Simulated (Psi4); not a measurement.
**One shape, several levels: doublet CH4N2O−**

Aim: a comparison of 4 runs (U-wB97X/def2-SVPD, UBHLYP/def2-SVPD, UCAM-B3LYP/def2-SVPD, UM06-2X/def2-SVPD) of doublet CH4N2O−. 

Program for the calculation: Psi4 1.11.

1 further run of the same task is left out (it didn't finish).

## (1) The structure to begin with

The species is CH4N2O− (8 atoms), meant as a doublet with charge -1. As SMILES of the parent species, `NC(N)=O`. The coordinates come from a PBE0-D4/def2-TZVP relaxation. That shape belongs to the parent species and isn't relaxed for this state.

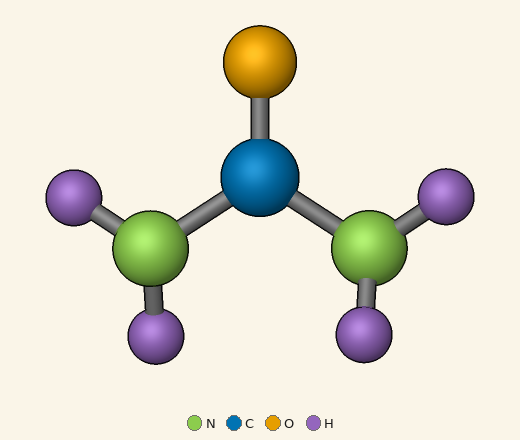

The structure, seen from a chosen angle (nitrogen green, carbon blue, oxygen amber, hydrogen purple).

## (2) The energy at U-wB97X/def2-SVPD (run 1)

Input file job.py:

```python
import psi4

psi4.set_memory('1600 MB')
psi4.set_num_threads(1)
psi4.set_output_file('ch4n2o.out', False)

mol = psi4.geometry("""
-1 2
N     -0.17230523     2.17923217    -0.44616434
C     -0.45808851    -0.38951035    -0.73886402
N      0.61686330    -1.80143812     1.16280518
O     -1.55928861    -1.32537831    -2.51416723
H     -1.26711806     3.19924964    -1.61873940
H     -0.00733214     2.87444351     1.31551394
H      0.73156967    -3.65465474     0.75492669
H      2.11569957    -1.08194380     2.08468917
units bohr
symmetry c1
""")

psi4.set_options({
    'basis': 'def2-SVPD',
    'reference': 'uks',
    'puream': True,
    'e_convergence': 1e-09,
    'd_convergence': 1e-08,
    'scf_type': 'pk',
    'dft_radial_points': 99,
    'dft_spherical_points': 590,
    'maxiter': 100,
})

e_tot, wfn = psi4.energy('wb97x', return_wfn=True)
psi4.oeprop(wfn, 'LOWDIN_CHARGES', 'QUADRUPOLE', 'WIBERG_LOWDIN_INDICES')
print('E =', round(e_tot, 9))
```

On the command line:

```sh
python job.py
```

ch4n2o.out:

```text
[...]
  Running in c1 symmetry.
[...]
  Nuclear repulsion =  124.277189562451497
[...]
  Multiplicity = 2
[...]
  Nalpha       = 17
  Nbeta        = 16
[...]
    Number of basis functions: 115
[...]
   @UKS iter   1:  -224.52800301653733    8.05076e-03   8.06877e-03 DIIS/ADIIS
[...]
   @UKS iter  24:  -224.95875555936556   -5.15001e-11   9.58343e-09 DIIS
[...]
   @S^2 Observed:                7.552106388E-01
[...]
    Orbital Energies [Eh]
    ---------------------
    Alpha Occupied:
       1A    -18.944739     2A    -14.217279     3A    -14.217220
       4A    -10.133596     5A     -0.949610     6A     -0.828943
       7A     -0.794201     8A     -0.521707     9A     -0.458328
      10A     -0.447325    11A     -0.371627    12A     -0.342828
      13A     -0.314904    14A     -0.187809    15A     -0.186995
      16A     -0.158585    17A      0.110760
    Alpha Virtual:
      18A      0.226551    19A      0.293731    20A      0.298872
      21A      0.310579    22A      0.323174    23A      0.349364
      24A      0.354591    25A      0.381439    26A      0.387607
[...]
  @UKS Final Energy:  -224.95875555936556
   => Energetics <=
    Nuclear Repulsion Energy =            124.2771895624514968
    One-Electron Energy =                -558.7820505302693164
    Two-Electron Energy =                 230.2321783264857800
    DFT Exchange-Correlation Energy =     -20.6860729180335241
    Empirical Dispersion Energy =           0.0000000000000000
    VV10 Nonlocal Energy =                  0.0000000000000000
    Total Energy =                       -224.9587555593655566
[...]
 Multipole Moments:
 ------------------------------------------------------------------------------------
     Multipole            Electronic (a.u.)      Nuclear  (a.u.)        Total (a.u.)
 ------------------------------------------------------------------------------------
 L = 1.  Multiply by 2.5417464519 to convert [e a0] to [Debye]
 Dipole X            :         -1.1153337            1.5233502            0.4080165
 Dipole Y            :         -0.9476586            1.2950214            0.3473629
 Dipole Z            :         -1.7983997            2.4565811            0.6581814
 Magnitude           :                                                    0.8487292
 L = 2.  Multiply by 1.3450342976 to convert [e a0^2] to [Debye ang]
 Quadrupole XX       :        -53.0733942           26.8007531          -26.2726410
 Quadrupole XY       :          5.2223480           -4.7294926            0.4928554
[...]
```

The script printed:

```text
E = -224.958755559
```

Wall time 52 s (1 thread of AMD EPYC 9R45 (Zen 5), shared host); peak memory 0.84 GiB.

## (3) Energy and gradient at UBHLYP/def2-SVPD (run 2)

Input file run.py:

```python
import psi4

psi4.set_memory('1600 MB')
psi4.set_num_threads(1)
psi4.set_output_file('ch4n2o.out', False)

m = psi4.geometry("""
-1 2
N     -0.091180     1.153200    -0.236100
C     -0.242410    -0.206120    -0.390990
N      0.326430    -0.953280     0.615330
O     -0.825140    -0.701360    -1.330440
H     -0.670530     1.692970    -0.856600
H     -0.003880     1.521090     0.696140
H      0.387130    -1.933960     0.399490
H      1.119580    -0.572540     1.103170
symmetry c1
no_reorient
no_com
""")

psi4.set_options({
    'reference': 'uks',
    'puream': True,
    'e_convergence': 1e-09,
    'd_convergence': 1e-08,
    'scf_type': 'pk',
    'dft_radial_points': 99,
    'dft_spherical_points': 590,
    'maxiter': 100,
})

energy_value = psi4.gradient("bhhlyp/def2-SVPD", molecule=m)
print('gradient / Eh bohr^-1')
print(energy_value.np.round(6))
```

On the command line:

```sh
python run.py
```

ch4n2o.out:

```text
[...]
  Running in c1 symmetry.
[...]
  Nuclear repulsion =  124.277189550444376
[...]
  Multiplicity = 2
[...]
  Nalpha       = 17
  Nbeta        = 16
[...]
    Number of basis functions: 115
[...]
   @UKS iter   1:  -224.44323165123578    7.72321e-02   8.13958e-03 DIIS/ADIIS
[...]
   @UKS iter  24:  -224.89496843879408   -1.21361e-11   8.62228e-09 DIIS
[...]
   @S^2 Observed:                7.527264391E-01
[...]
    Orbital Energies [Eh]
    ---------------------
    Alpha Occupied:
       1A    -19.461930     2A    -14.636993     3A    -14.636938
       4A    -10.525328     5A     -0.992821     6A     -0.852622
       7A     -0.806434     8A     -0.513859     9A     -0.447483
      10A     -0.431629    11A     -0.356462    12A     -0.326590
      13A     -0.318960    14A     -0.176824    15A     -0.165018
      16A     -0.151401    17A      0.138094
    Alpha Virtual:
      18A      0.169974    19A      0.237855    20A      0.250883
      21A      0.253089    22A      0.268505    23A      0.294141
      24A      0.298467    25A      0.325496    26A      0.331780
[...]
  @UKS Final Energy:  -224.89496843879408
   => Energetics <=
    Nuclear Repulsion Energy =            124.2771895504443762
    One-Electron Energy =                -557.9398753991865760
    Two-Electron Energy =                 224.0590824182915242
    DFT Exchange-Correlation Energy =     -15.2913650083434227
    Empirical Dispersion Energy =           0.0000000000000000
    VV10 Nonlocal Energy =                  0.0000000000000000
    Total Energy =                       -224.8949684387940806
[...]
 Multipole Moments:
 ------------------------------------------------------------------------------------
     Multipole            Electronic (a.u.)      Nuclear  (a.u.)        Total (a.u.)
 ------------------------------------------------------------------------------------
 L = 1.  Multiply by 2.5417464519 to convert [e a0] to [Debye]
 Dipole X            :         11.1412412          -10.5381144            0.6031268
 Dipole Y            :          9.4714466           -8.9584357            0.5130110
 Dipole Z            :         17.9662071          -16.9936456            0.9725614
 Magnitude           :                                                    1.2541204
[...]
  -Total Gradient:
     Atom            X                  Y                   Z
    ------   -----------------  -----------------  -----------------
       1       -0.007314396066     0.014685203243     0.013443217039
       2       -0.014735591946    -0.012558012677    -0.023793883041
       3        0.019715124217    -0.004138828752     0.006577388731
       4        0.013607569773     0.011573232753     0.021953428349
       5        0.003581321832    -0.006322789083    -0.002342210674
       6        0.004488779446    -0.009112666898    -0.009638159257
       7       -0.006161671446     0.004145732866    -0.001814347039
       8       -0.013181126614     0.001728136275    -0.004385418085
[...]
```

Standard output:

```text
gradient / Eh bohr^-1
[[-0.007314  0.014685  0.013443]
 [-0.014736 -0.012558 -0.023794]
 [ 0.019715 -0.004139  0.006577]
 [ 0.013608  0.011573  0.021953]
 [ 0.003581 -0.006323 -0.002342]
 [ 0.004489 -0.009113 -0.009638]
 [-0.006162  0.004146 -0.001814]
 [-0.013181  0.001728 -0.004385]]
```

It took 49 s on 1 thread of AMD EPYC 9R45 (Zen 5), shared host; peak memory 0.68 GiB.

Run 3 isn't shown in full; the table further down has it.

## (4) The energy at UM06-2X/def2-SVPD (run 4)

Input file ch4n2o.json:

```json
{
 "schema_name": "qcschema_input",
 "schema_version": 1,
 "molecule": {
  "schema_name": "qcschema_molecule",
  "schema_version": 2,
  "symbols": ["N", "C", "N", "O", "H", "H", "H", "H"],
  "geometry": [-0.17230523, 2.17923217, -0.44616434, -0.45808851, -0.38951035, -0.73886402, 0.6168633, -1.80143812, 1.16280518, -1.55928861, -1.32537831, -2.51416723, -1.26711806, 3.19924964, -1.6187394, -0.00733214, 2.87444351, 1.31551394, 0.73156967, -3.65465474, 0.75492669, 2.11569957, -1.0819438, 2.08468917],
  "molecular_charge": -1,
  "molecular_multiplicity": 2,
  "fix_symmetry": "c1",
  "fix_com": true,
  "fix_orientation": true
 },
 "driver": "energy",
 "model": {
  "method": "m06-2x",
  "basis": "def2-SVPD"
 },
 "keywords": {
  "reference": "uks",
  "puream": true,
  "e_convergence": 1e-09,
  "d_convergence": 1e-08,
  "scf_type": "pk",
  "dft_radial_points": 99,
  "dft_spherical_points": 590,
  "maxiter": 100,
  "scf_properties": ["DIPOLE", "MAYER_INDICES", "LOWDIN_CHARGES"]
 }
}
```

On the command line:

```sh
psi4 --qcschema ch4n2o.json -n 1 --memory 1600MB
```

stdout:

```text
[...]
  Running in c1 symmetry.
[...]
  Nuclear repulsion =  124.277189562451497
[...]
  Multiplicity = 2
[...]
  Nalpha       = 17
  Nbeta        = 16
[...]
    Number of basis functions: 115
[...]
   @UKS iter   1:  -224.47298444147856    1.43472e-01   8.11249e-03 DIIS/ADIIS
[...]
   @UKS iter  17:  -224.96245898759554   -4.46221e-12   6.39098e-09 DIIS
[...]
   @S^2 Observed:                7.514642396E-01
[...]
    Orbital Energies [Eh]
    ---------------------
    Alpha Occupied:
       1A    -19.434036     2A    -14.596208     3A    -14.596158
       4A    -10.513751     5A     -0.993524     6A     -0.847247
       7A     -0.800749     8A     -0.517093     9A     -0.453027
      10A     -0.437053    11A     -0.361239    12A     -0.341411
      13A     -0.334325    14A     -0.188440    15A     -0.172256
      16A     -0.167952    17A      0.088580
    Alpha Virtual:
      18A      0.193589    19A      0.224497    20A      0.239468
      21A      0.243142    22A      0.264749    23A      0.282219
      24A      0.286770    25A      0.310003    26A      0.311734
[...]
  @UKS Final Energy:  -224.96245898759554
   => Energetics <=
    Nuclear Repulsion Energy =            124.2771895624514968
    One-Electron Energy =                -557.4128401921115028
    Two-Electron Energy =                 222.3394537699528541
    DFT Exchange-Correlation Energy =     -14.1662621278883911
    Empirical Dispersion Energy =           0.0000000000000000
    VV10 Nonlocal Energy =                  0.0000000000000000
    Total Energy =                       -224.9624589875955394
[...]
 Multipole Moments:
 ------------------------------------------------------------------------------------
     Multipole            Electronic (a.u.)      Nuclear  (a.u.)        Total (a.u.)
 ------------------------------------------------------------------------------------
 L = 1.  Multiply by 2.5417464519 to convert [e a0] to [Debye]
 Dipole X            :         10.8317883          -10.5381144            0.2936739
 Dipole Y            :          9.2084101           -8.9584356            0.2499745
 Dipole Z            :         17.4671505          -16.9936457            0.4735048
 Magnitude           :                                                    0.6106869
[...]
```

The result, in JSON:

```text
{
 "driver": "energy",
 "model": {
  "method": "m06-2x",
  "basis": "def2-SVPD"
 },
 "success": true,
 "return_result": -224.96245898759554,
 "properties": {
  "calcinfo_nbasis": 115,
  "calcinfo_nmo": 115,
  "calcinfo_nalpha": 17,
  "calcinfo_nbeta": 16,
  "calcinfo_natom": 8,
  "nuclear_repulsion_energy": 124.2771895624515,
  "return_energy": -224.96245898759554,
  "scf_one_electron_energy": -557.4128401921115,
  "scf_two_electron_energy": 222.33945376995285,
  "scf_xc_energy": -14.166262127888391,
  "scf_dipole_moment": [0.2936739299047897, 0.24997452093141703, 0.47350479678292956],
  "scf_total_energy": -224.96245898759554,
  "scf_iterations": 17
 }
}
```

It took 80 s on 1 thread of AMD EPYC 9R45 (Zen 5), shared host; peak memory 0.69 GiB.

## (5) The series

| run | level | task | energy (Eh) | HOMO energy (eV) | LUMO energy (eV) | ⟨S²⟩ | wall time |
| --- | --- | --- | --- | --- | --- | --- | --- |
| 1 | U-wB97X/def2-SVPD | energy | -224.958756 | 3.01 | 6.16 | 0.755 | 52 s |
| 2 | UBHLYP/def2-SVPD | gradient | -224.894968 | 3.76 | 4.63 | 0.753 | 49 s |
| 3 | UCAM-B3LYP/def2-SVPD | energy | -224.938585 | 3.40 | 4.88 | 0.753 | 52 s |
| 4 | UM06-2X/def2-SVPD | energy | -224.962459 | 2.41 | 3.03 | 0.751 | 80 s |

## (6) Outcome

```
                                 quantity          value
                      run 4: total energy  -224.96246 Eh
run 4: HOMO energy (highest over α and β)        2.41 eV
 run 4: LUMO energy (lowest over α and β)        3.03 eV
                              run 4: ⟨S²⟩          0.751
```

What this shows: Totals of different functionals can't be ranked against each other. In runs 1, 2, 3, 4 the HOMO lies above zero, so the outermost electron may be held by the basis alone. All runs together took 3.9 min, the longest 80 s.
